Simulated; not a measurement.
## Run report: CH$_{6}$BFO, nudged elastic band

System: CH$_{6}$BFO.
Method: RKS revPBE-D4/6-31G*.

It belongs to a series of runs on one base structure; here: band between the two ends. Figures and captions count atoms from 1; the log counts them from 0 in places.

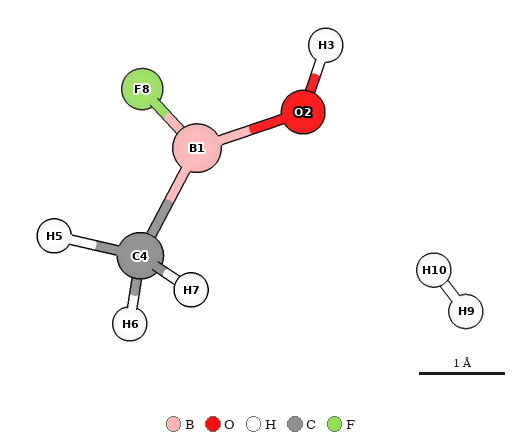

The input geometry (ball-and-stick view, seen at a tilt; atoms are numbered from 1 in the order of the input).

Input:
```yaml
crystal:
  periodic: [false, false, false]
  atoms:
    - { symbol: B, position_ang: [0.081256, -0.538112, 0.035967] }
    - { symbol: O, position_ang: [0.034878, -0.253495, 1.380601] }
    - { symbol: H, position_ang: [-0.86307, -0.42404, 1.732564] }
    - { symbol: C, position_ang: [1.404638, -0.331105, -0.792692] }
    - { symbol: H, position_ang: [1.668531, -1.246127, -1.352589] }
    - { symbol: H, position_ang: [1.262517, 0.462514, -1.549532] }
    - { symbol: H, position_ang: [2.25726, -0.04831, -0.155694] }
    - { symbol: F, position_ang: [-1.05196, -0.991699, -0.565428] }
    - { symbol: H, position_ang: [-0.162048, 3.193692, 1.205675] }
    - { symbol: H, position_ang: [-0.058303, 2.457383, 1.290926] }
basis:
  gaussian: { orbitals: "6-31G*" }
hamiltonian:
  xc: revpbe
  dispersion: d4
neb:
  order_check: false
  images: 7
  f_tol: 0.05
  max_iterations: 60
  final_atoms:
    - { symbol: B, position_ang: [0.04382486, 0.5998738, -0.20018225] }
    - { symbol: O, position_ang: [0.13053337, 0.19156137, 1.68349803] }
    - { symbol: H, position_ang: [-0.60136517, -0.46393295, 1.69966093] }
    - { symbol: C, position_ang: [1.36637332, -0.08042939, -0.75491618] }
    - { symbol: H, position_ang: [1.38176651, -1.17600832, -0.60443605] }
    - { symbol: H, position_ang: [1.44230917, 0.09491909, -1.84597365] }
    - { symbol: H, position_ang: [2.27748177, 0.34367303, -0.29767728] }
    - { symbol: F, position_ang: [-1.1650265, -0.0386111, -0.45118478] }
    - { symbol: H, position_ang: [-0.039137, 1.81220598, -0.07904815] }
    - { symbol: H, position_ang: [-0.26306133, 0.99744949, 2.08005738] }
  initial_path:
    images:
      - { positions_ang: [[0.081256, -0.538112, 0.035967], [0.034878, -0.253495, 1.380601], [-0.86307, -0.42404, 1.732564], [1.404638, -0.331105, -0.792692], [1.668531, -1.246127, -1.352589], [1.262517, 0.462514, -1.549532], [2.25726, -0.04831, -0.155694], [-1.05196, -0.991699, -0.565428], [-0.162048, 3.193692, 1.205675], [-0.058303, 2.457383, 1.290926]] }
      - { positions_ang: [[0.06157055, -0.40666285, 0.03073822], [0.02518566, -0.16212412, 1.47811202], [-0.87531552, -0.35634453, 1.83043758], [1.40121874, -0.26234527, -0.78921713], [1.68403504, -1.21174441, -1.23285595], [1.26025498, 0.44197464, -1.60966108], [2.23133135, 0.09615421, -0.17281766], [-1.07350254, -0.76113647, -0.58575134], [-0.10780226, 2.75284224, 1.00027605], [-0.03327702, 2.15008756, 1.28053729]] }
      - { positions_ang: [[0.04188511, -0.27521371, 0.02550943], [0.01549332, -0.07075323, 1.57562304], [-0.88756104, -0.28864906, 1.92831117], [1.39779947, -0.19358554, -0.78574226], [1.69953909, -1.17736182, -1.11312289], [1.25799296, 0.42143527, -1.66979015], [2.2054027, 0.24061843, -0.18994133], [-1.09504508, -0.53057394, -0.60607468], [-0.05355651, 2.31199248, 0.7948771], [-0.00825103, 1.84279212, 1.27014857]] }
      - { positions_ang: [[0.02219966, -0.14376456, 0.02028065], [0.00580098, 0.02061765, 1.67313405], [-0.89980656, -0.22095359, 2.02618475], [1.39438021, -0.12482581, -0.78226739], [1.71504313, -1.14297924, -0.99338984], [1.25573094, 0.40089591, -1.72991923], [2.17947405, 0.38508264, -0.20706499], [-1.11658761, -0.30001142, -0.62639801], [0.00068923, 1.87114273, 0.58947815], [0.01677495, 1.53549668, 1.25975986]] }
      - { positions_ang: [[0.00251422, -0.01231541, 0.01505187], [-0.00389135, 0.11198854, 1.77064507], [-0.91205208, -0.15325813, 2.12405833], [1.39096095, -0.05606607, -0.77879253], [1.73054717, -1.10859665, -0.87365679], [1.25346893, 0.38035655, -1.7900483], [2.1535454, 0.52954685, -0.22418865], [-1.13813015, -0.06944889, -0.64672135], [0.05493498, 1.43029297, 0.3840792], [0.04180093, 1.22820124, 1.24937115]] }
      - { positions_ang: [[0.01284188, 0.14073189, -0.03875666], [0.02971483, 0.13188174, 1.74885831], [-0.83438035, -0.23092683, 2.01795898], [1.38481404, -0.0621569, -0.77282344], [1.64335201, -1.12544957, -0.8063516], [1.30067899, 0.30899718, -1.80402964], [2.18452949, 0.4830784, -0.24256081], [-1.14485424, -0.06173944, -0.59783721], [0.03141698, 1.52577122, 0.26829736], [-0.03441463, 1.1705133, 1.45704271]] }
      - { positions_ang: [[0.02316954, 0.29377919, -0.09256519], [0.06332101, 0.15177495, 1.72707155], [-0.75670862, -0.30859554, 1.91185963], [1.37866714, -0.06824773, -0.76685435], [1.55615684, -1.14230248, -0.73904642], [1.34788905, 0.23763782, -1.81801098], [2.21551359, 0.43660994, -0.26093297], [-1.15157833, -0.05402999, -0.54895307], [0.00789899, 1.62124947, 0.15251552], [-0.1106302, 1.11282537, 1.66471426]] }
      - { positions_ang: [[0.0334972, 0.44682649, -0.14637372], [0.09692719, 0.17166816, 1.70528479], [-0.6790369, -0.38626424, 1.80576028], [1.37252023, -0.07433856, -0.76088526], [1.46896168, -1.1591554, -0.67174123], [1.39509911, 0.16627845, -1.83199232], [2.24649768, 0.39014148, -0.27930512], [-1.15830241, -0.04632055, -0.50006892], [-0.01561901, 1.71672773, 0.03673369], [-0.18684576, 1.05513743, 1.87238582]] }
      - { positions_ang: [[0.04382486, 0.5998738, -0.20018225], [0.13053337, 0.19156137, 1.68349803], [-0.60136517, -0.46393295, 1.69966093], [1.36637332, -0.08042939, -0.75491618], [1.38176651, -1.17600832, -0.60443605], [1.44230917, 0.09491909, -1.84597365], [2.27748177, 0.34367303, -0.29767728], [-1.1650265, -0.0386111, -0.45118478], [-0.039137, 1.81220598, -0.07904815], [-0.26306133, 0.99744949, 2.08005738]] }
```

Hardware: 1 thread of Arm Neoverse V1, 24 GiB of memory available, shared host.

Command:
```bash
dft run input.yaml --threads 1 --pin off --max-ram 2048MiB --backend cpu --events-out ev --progress --plain --runs-dir out
```

Log:
```
Engine: dft, aarch64-unknown-linux-gnu
Functional definition: revPBE
  parameter kappa = 1.245
  parameter beta = 0.06672455060314922
  exchange = pbe_x(kappa = kappa, mu = beta*pi^2/3)
  correlation = pbe_c(beta = beta)
847 factors; their error is unknown
mean field evaluation 1: about -6567.1285 eV, gradient 6.5e1 eV
mean field evaluation 2: about -6552.0015 eV, gradient 1.1e2 eV
mean field evaluation 4: about -6575.2902 eV, gradient 4.6e0 eV
mean field evaluation 8: about -6575.3264 eV, gradient 1.3e-1 eV
mean field evaluation 16: about -6575.2753 eV, gradient 4.3e-5 eV
mean field -6575.27526431 eV, -241.6369090817 hartree, gradient 4.3e-5 eV, S^2 0.000000; 0 other end points of the search recorded, 0 dependent functions left out
the calculation of the forces begins
reference -6575.27529308 eV, -241.6369101391 hartree; 17, 17 occupied and 55, 55 virtual orbitals, 847 factors
847 factors; their error is unknown
mean field evaluation 32: about -6574.0305 eV, gradient 1.7e-5 eV
mean field -6574.03052044 eV, -241.5911655883 hartree, gradient 1.7e-5 eV, S^2 0.000000; 0 other end points of the search recorded, 0 dependent functions left out
[... from here on the field's lines of each further geometry are left out, up to the last ...]
NEB iter   1: max|band force component| = 3.946e0 eV/Å  barrier→ = 3.2684 eV  barrier← = 2.0724 eV  Δτ_max = 0.2000 Å  (231 SCF iters)
NEB iter   2: max|band force component| = 3.066e0 eV/Å  barrier→ = 2.4362 eV  barrier← = 1.2402 eV  Δτ_max = 0.2000 Å  (229 SCF iters)
NEB iter   3: max|band force component| = 7.100e0 eV/Å  barrier→ = 2.2957 eV  barrier← = 1.0996 eV  Δτ_max = 0.1002 Å  (208 SCF iters)
NEB iter   4: max|band force component| = 1.384e0 eV/Å  barrier→ = 2.3084 eV  barrier← = 1.1124 eV  Δτ_max = 0.1549 Å  (197 SCF iters)
NEB iter   5: max|band force component| = 8.249e-1 eV/Å  barrier→ = 2.1715 eV  barrier← = 0.9755 eV  Δτ_max = 0.1413 Å  (197 SCF iters)
NEB iter   6: max|band force component| = 8.620e-1 eV/Å  barrier→ = 2.0918 eV  barrier← = 0.8958 eV  Δτ_max = 0.0687 Å  (196 SCF iters)
NEB iter   7: max|band force component| = 5.277e-1 eV/Å  barrier→ = 2.0135 eV  barrier← = 0.8174 eV  Δτ_max = 0.0693 Å  (199 SCF iters)
NEB iter   8: max|band force component| = 1.352e0 eV/Å  barrier→ = 1.9121 eV  barrier← = 0.7161 eV  CI = image 5  Δτ_max = 0.0694 Å  (200 SCF iters)
NEB iter   9: max|band force component| = 7.814e-1 eV/Å  barrier→ = 2.0031 eV  barrier← = 0.8071 eV  CI = image 5  Δτ_max = 0.1163 Å  (201 SCF iters)
NEB iter  10: max|band force component| = 4.549e-1 eV/Å  barrier→ = 2.0428 eV  barrier← = 0.8467 eV  CI = image 5  Δτ_max = 0.0322 Å  (199 SCF iters)
NEB iter  11: max|band force component| = 1.678e-1 eV/Å  barrier→ = 2.0383 eV  barrier← = 0.8422 eV  CI = image 5  Δτ_max = 0.0357 Å  (204 SCF iters)
NEB iter  12: max|band force component| = 1.395e-1 eV/Å  barrier→ = 2.0341 eV  barrier← = 0.8381 eV  CI = image 5  Δτ_max = 0.1352 Å  (195 SCF iters)
NEB iter  13: max|band force component| = 3.832e-1 eV/Å  barrier→ = 2.0270 eV  barrier← = 0.8310 eV  CI = image 5  Δτ_max = 0.0678 Å  (196 SCF iters)
NEB iter  14: max|band force component| = 6.107e-1 eV/Å  barrier→ = 2.0263 eV  barrier← = 0.8303 eV  CI = image 5  Δτ_max = 0.0340 Å  (200 SCF iters)
NEB iter  15: max|band force component| = 2.364e-1 eV/Å  barrier→ = 2.0259 eV  barrier← = 0.8299 eV  CI = image 5  Δτ_max = 0.0283 Å  (204 SCF iters)
NEB iter  16: max|band force component| = 1.190e-1 eV/Å  barrier→ = 2.0259 eV  barrier← = 0.8299 eV  CI = image 5  Δτ_max = 0.0094 Å  (183 SCF iters)
the calculation of the forces begins
reference -6574.01096283 eV, -241.5904468593 hartree; 17, 17 occupied and 55, 55 virtual orbitals, 847 factors
847 factors; their error is unknown
mean field evaluation 1056: about -6573.1703 eV, gradient 3.5e-3 eV
mean field -6573.17031455 eV, -241.5595536050 hartree, gradient 2.2e-5 eV, S^2 0.000000; 1 other end points of the search recorded, 0 dependent functions left out
the calculation of the forces begins
reference -6573.17033992 eV, -241.5595545371 hartree; 17, 17 occupied and 55, 55 virtual orbitals, 847 factors
NEB iter  17: max|band force component| = 2.289e-2 eV/Å  barrier→ = 2.0259 eV  barrier← = 0.8298 eV  CI = image 5  Δτ_max = 0.0000 Å  (348 SCF iters)
```

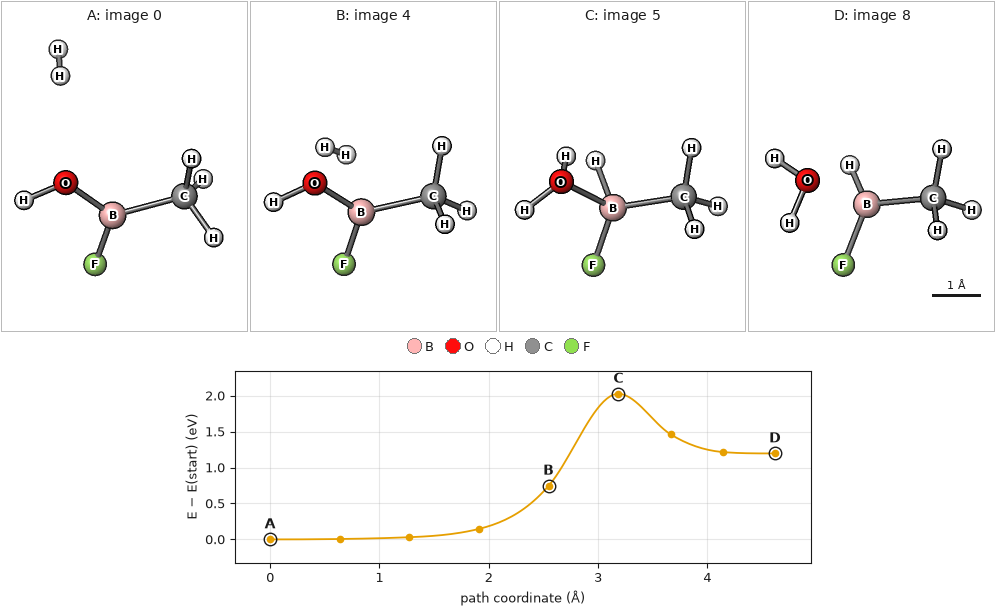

Images of the last band (counted from 0; ball-and-stick, seen at a tilt) above the energy along the path; the line is a cubic interpolation that uses the forces. The highest image is number 5, 2.026 eV above the start and 0.830 eV above the end (the climbing image); the end lies 1.196 eV above the start. The path is 4.62 Å long. The band converged in 17 iterations.

```
Total energy: -6573.64995347 eV, -241.5771800099 hartree
Atom 0 at     0.025474     0.284134     0.038345 Å, force    -0.002563    -0.002490    -0.000484 eV/Å
Atom 1 at     0.102166    -0.003675     1.632627 Å, force     0.002540    -0.000199    -0.001698 eV/Å
Atom 2 at    -0.805573    -0.282400     1.889151 Å, force    -0.001337     0.000942    -0.000388 eV/Å
Atom 3 at     1.387106    -0.029380    -0.698236 Å, force    -0.000006     0.003538     0.000838 eV/Å
Atom 4 at     1.543918    -1.123735    -0.736499 Å, force    -0.000478    -0.001707    -0.000065 eV/Å
Atom 5 at     1.384309     0.344145    -1.737324 Å, force     0.000326    -0.000451    -0.000369 eV/Å
Atom 6 at     2.254716     0.413022    -0.179618 Å, force    -0.000852    -0.000468     0.000302 eV/Å
Atom 7 at    -1.177774    -0.156570    -0.455081 Å, force     0.002973     0.001040     0.001286 eV/Å
Atom 8 at    -0.087690     1.666465     0.269763 Å, force    -0.000464    -0.000106    -0.000213 eV/Å
Atom 9 at    -0.052954     1.168695     1.206670 Å, force    -0.000137    -0.000100     0.000791 eV/Å
Dipole moment:    -0.110256     0.078757     0.251318 e Å
this run last wrote the band of iteration 17 to [file]
```

The last band as extended XYZ (Å, eV, eV/Å):
```
10
Properties=species:S:1:pos:R:3:forces:R:3 image=0 energy=-6575.67580
B     0.0813   -0.5381    0.0360   -0.0114   0.0104   0.0165
O     0.0349   -0.2535    1.3806    0.0023  -0.0071  -0.0213
H    -0.8631   -0.4240    1.7326   -0.0008  -0.0002  -0.0052
C     1.4046   -0.3311   -0.7927    0.0010  -0.0047   0.0060
H     1.6685   -1.2461   -1.3526    0.0011  -0.0008  -0.0016
H     1.2625    0.4625   -1.5495   -0.0023  -0.0009  -0.0028
H     2.2573   -0.0483   -0.1557   -0.0016   0.0000  -0.0015
F    -1.0520   -0.9917   -0.5654    0.0124   0.0038   0.0084
H    -0.1620    3.1937    1.2057    0.0013  -0.0196   0.0033
H    -0.0583    2.4574    1.2909   -0.0021   0.0191  -0.0019
10
Properties=species:S:1:pos:R:3:forces:R:3 image=1 energy=-6575.67009
B     0.0556   -0.4634    0.0869   -0.0088   0.0094  -0.0040
O     0.0604   -0.4239    1.4607   -0.0020   0.0044  -0.0035
H    -0.8433   -0.5798    1.8047    0.0015   0.0011   0.0025
C     1.3809   -0.2503   -0.7371   -0.0005  -0.0084   0.0024
H     1.6637   -1.1833   -1.2593   -0.0008   0.0012  -0.0065
H     1.2380    0.5121   -1.5236    0.0010   0.0003   0.0050
H     2.2253    0.0538   -0.0989    0.0005  -0.0048  -0.0020
F    -1.1270   -0.6945   -0.5453    0.0102  -0.0150  -0.0009
H    -0.1020    2.9912    0.8696    0.0002   0.0092   0.0077
H     0.0219    2.3188    1.1720   -0.0014   0.0026  -0.0009
10
Properties=species:S:1:pos:R:3:forces:R:3 image=2 energy=-6575.64534
B     0.0466   -0.3477    0.1227    0.0025  -0.0141   0.0003
O     0.0830   -0.4993    1.4889   -0.0221  -0.0030  -0.0232
H    -0.8295   -0.5794    1.8358    0.0121  -0.0136   0.0178
C     1.3773   -0.2117   -0.7103   -0.0054  -0.0095   0.0040
H     1.6956   -1.2061   -1.0765    0.0032  -0.0037  -0.0141
H     1.2394    0.4263   -1.5994    0.0008   0.0021   0.0060
H     2.2034    0.1913   -0.1026    0.0032  -0.0125   0.0024
F    -1.1683   -0.3394   -0.4897    0.0087  -0.0234  -0.0059
H    -0.1328    2.6655    0.6128   -0.0045   0.0433   0.0109
H     0.0589    2.1811    1.1482    0.0014   0.0345   0.0017
10
Properties=species:S:1:pos:R:3:forces:R:3 image=3 energy=-6575.52937
B     0.0437   -0.2217    0.1486    0.0100  -0.1386  -0.0070
O     0.0884   -0.4202    1.5110   -0.0036  -0.0972  -0.0001
H    -0.8182   -0.4270    1.8802   -0.0089  -0.0631  -0.0147
C     1.3772   -0.1541   -0.6875    0.0010  -0.0580  -0.0025
H     1.6991   -1.1888   -0.9068    0.0789  -0.0287  -0.0576
H     1.2553    0.3616   -1.6546   -0.0439  -0.0066   0.0301
H     2.1980    0.3247   -0.1281   -0.0255  -0.0257   0.0241
F    -1.1721   -0.1461   -0.4556   -0.0037  -0.0378  -0.0009
H    -0.1213    2.2611    0.4454   -0.0310   0.2273   0.0238
H     0.0236    1.8912    1.0773    0.0266   0.2285   0.0048
10
Properties=species:S:1:pos:R:3:forces:R:3 image=4 energy=-6574.92928
B     0.0442   -0.0190    0.1522    0.0518  -0.9230   0.3397
O     0.0982   -0.2419    1.5432    0.0140  -0.7104  -0.2532
H    -0.8145   -0.3077    1.8903    0.0010  -0.0933   0.0151
C     1.3843   -0.0594   -0.6775   -0.0150  -0.0719   0.0576
H     1.5959   -1.1425   -0.7680    0.1762  -0.0339  -0.0956
H     1.3378    0.3478   -1.7020   -0.1576   0.0225   0.0934
H     2.2426    0.3924   -0.1539   -0.0405  -0.0201   0.0550
F    -1.1678   -0.1220   -0.4603    0.0333   0.0672   0.0051
H    -0.0990    1.8960    0.3657   -0.0657   0.6722   0.2794
H    -0.0481    1.5370    1.0402    0.0024   1.0908  -0.4966
10
Properties=species:S:1:pos:R:3:forces:R:3 image=5 energy=-6573.64993
B     0.0255    0.2841    0.0383   -0.0026  -0.0025  -0.0005
O     0.1022   -0.0037    1.6326    0.0025  -0.0002  -0.0017
H    -0.8056   -0.2824    1.8892   -0.0013   0.0009  -0.0004
C     1.3871   -0.0294   -0.6982    0.0000   0.0035   0.0008
H     1.5439   -1.1237   -0.7365   -0.0005  -0.0017  -0.0001
H     1.3843    0.3441   -1.7373    0.0003  -0.0005  -0.0004
H     2.2547    0.4130   -0.1796   -0.0009  -0.0005   0.0003
F    -1.1778   -0.1566   -0.4551    0.0030   0.0010   0.0013
H    -0.0877    1.6665    0.2698   -0.0005  -0.0001  -0.0002
H    -0.0530    1.1687    1.2067   -0.0001  -0.0001   0.0008
10
Properties=species:S:1:pos:R:3:forces:R:3 image=6 energy=-6574.21372
B     0.0138    0.4247   -0.1102   -0.0240   0.2779  -0.3101
O     0.1039    0.0834    1.6898   -0.0095   0.1746   0.1092
H    -0.7968   -0.2631    1.8830    0.0094   0.0090  -0.0282
C     1.3836   -0.0539   -0.7298    0.0099  -0.0273  -0.0539
H     1.5083   -1.1506   -0.7468   -0.0295  -0.0292  -0.0081
H     1.4226    0.3088   -1.7739    0.0988  -0.0496  -0.0637
H     2.2490    0.3855   -0.2020   -0.0117  -0.0120  -0.0235
F    -1.1783   -0.1775   -0.4572    0.0141  -0.0856  -0.0238
H    -0.0977    1.6549    0.1066   -0.0583  -0.0380  -0.3393
H    -0.0348    1.0687    1.5702    0.0007  -0.2199   0.7413
10
Properties=species:S:1:pos:R:3:forces:R:3 image=7 energy=-6574.46044
B     0.0132    0.5075   -0.1886    0.0008   0.0277  -0.0259
O     0.1077    0.1242    1.6854    0.0021   0.0180  -0.0059
H    -0.7747   -0.2942    1.7972    0.0098  -0.0169  -0.0320
C     1.3766   -0.0665   -0.7593   -0.0017   0.0015  -0.0112
H     1.4385   -1.1691   -0.7247   -0.0155  -0.0024   0.0114
H     1.4770    0.2363   -1.8197    0.0210  -0.0241  -0.0161
H     2.2530    0.3464   -0.2284    0.0016  -0.0032  -0.0090
F    -1.1648   -0.1720   -0.4601    0.0052  -0.0123  -0.0014
H    -0.1229    1.7170   -0.0455   -0.0191   0.0186  -0.0596
H    -0.0299    1.0511    1.9735   -0.0042  -0.0068   0.1497
10
Properties=species:S:1:pos:R:3:forces:R:3 image=8 energy=-6574.47978
B     0.0438    0.5999   -0.2002   -0.0017   0.0098   0.0057
O     0.1305    0.1916    1.6835    0.0121   0.0048  -0.0057
H    -0.6014   -0.4639    1.6997   -0.0066  -0.0096   0.0018
C     1.3664   -0.0804   -0.7549    0.0034  -0.0036  -0.0018
H     1.3818   -1.1760   -0.6044    0.0000   0.0037  -0.0021
H     1.4423    0.0949   -1.8460    0.0001   0.0005   0.0073
H     2.2775    0.3437   -0.2977   -0.0018  -0.0022  -0.0006
F    -1.1650   -0.0386   -0.4512   -0.0062  -0.0050  -0.0008
H    -0.0391    1.8122   -0.0790    0.0042  -0.0004  -0.0050
H    -0.2631    0.9974    2.0801   -0.0033   0.0021   0.0012
```

Key numbers:

```tsv
quantity	value
outcome	converged
highest image above the start	2.026 eV
highest image above the end	0.830 eV
wall time	4.3 min
peak memory	0.13 GiB
```

Notes:

Whether the highest image is a saddle point, and of what order, was not checked.
